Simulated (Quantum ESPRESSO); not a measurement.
# Dipole at the next field: honeycomb SnS, 2 layers, AB' stacking

**Set-up.** Quantum ESPRESSO 7.5, PBE, GBRV ultrasoft; sawtooth field along the normal with dipole correction, ions clamped, threshold 1e-9 Ry; cell area 12.068 Å².

```tsv
field (V/Å)	dipole (e Å a cell)
0	0.13485
0.1	0.18848
0.2	0.24203
```

To predict: What is the dipole at −0.2 V/Å, and what electrostatic thickness 4πα/A follows from the rows?

**Fit.** The slope is (0.24203 − (0.13485))/0.2 = 0.5359 e Å²/V, so 4πα/A = 180.95 × 0.5359/12.068 = 8.04 Å. Linear response gives p = 0.13485 + 0.5359 × (−0.2) = 0.02767 e Å; a parabola through the three rows gives 0.02735.

**The withheld run.** p = 0.02675 e Å. The line misses by 0.9 % of the induced dipole and the parabola by 0.6 %. The response is linear over this range.

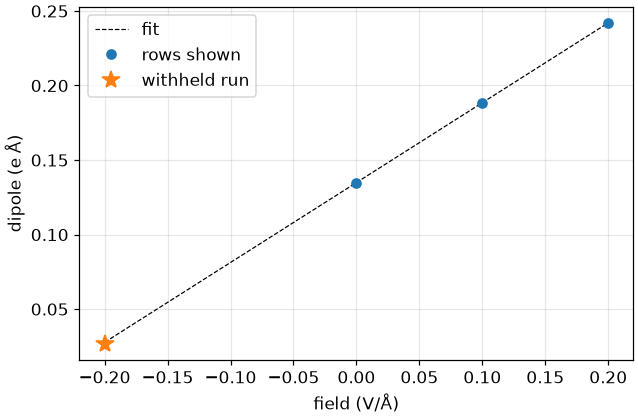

The rows shown, the fit and the withheld run.

Caveats: Electrons alone respond; local and semilocal functionals tend to overscreen.

Measured cost of this study's runs, whether or not they are used above (Quantum ESPRESSO's pw.x, SCF, PBE, SnS, 4 atoms, k-mesh 12×12×1, cutoff 40 Ry): 4 runs, 91 s to 3.4 min each, on 4 MPI ranks of Arm Neoverse V2, shared host.

[Logs are printed without paths, hosts, clocks, repeated set-up lines and the standing remarks that a program may print on its own settings, such as how far it seeks lower states.]
